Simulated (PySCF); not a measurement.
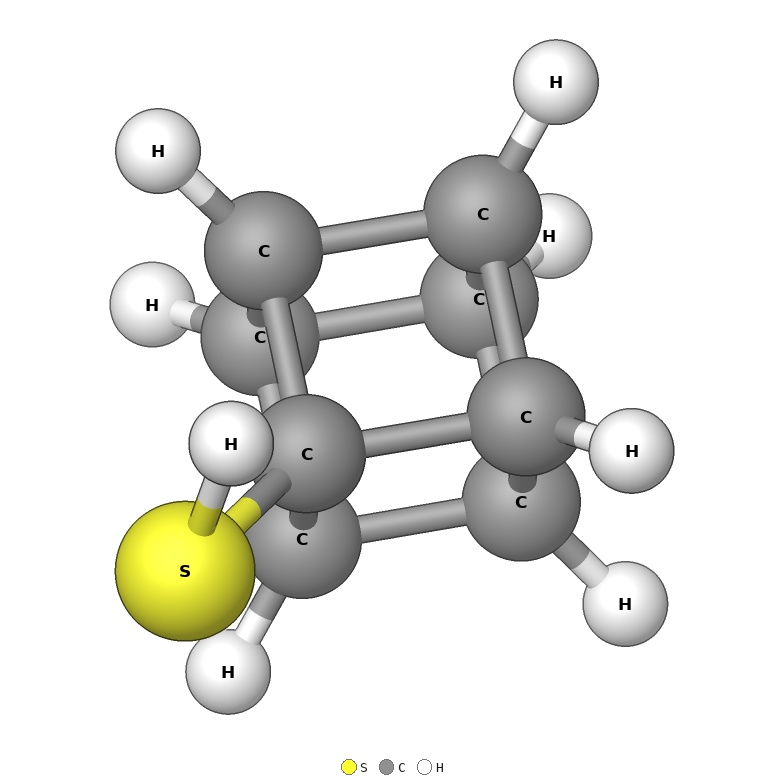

Computed geometry: PBE0-D3(BJ)/def2-SVP optimisation. No frequency run is at hand to confirm it as a minimum. Level of theory: B3LYP/def2-SVPD in benzene (IEF-PCM) (PySCF 2.14.0). Excitations: vertical, linear response.

> Give the LUMO energy (Kohn–Sham orbital) at this level.

0.05 eV.

> Estimate the mean static polarisability.

114.5 bohr³.

> Estimate the lowest vertical singlet excitation.

5.25 eV.

> Give the HOMO energy (Kohn–Sham orbital) at this level.

−6.35 eV.

Run time: the TDDFT B3LYP/def2-SVPD run behind this (17 atoms in its input) took 42 s (wall time) on one thread (processor not recorded).
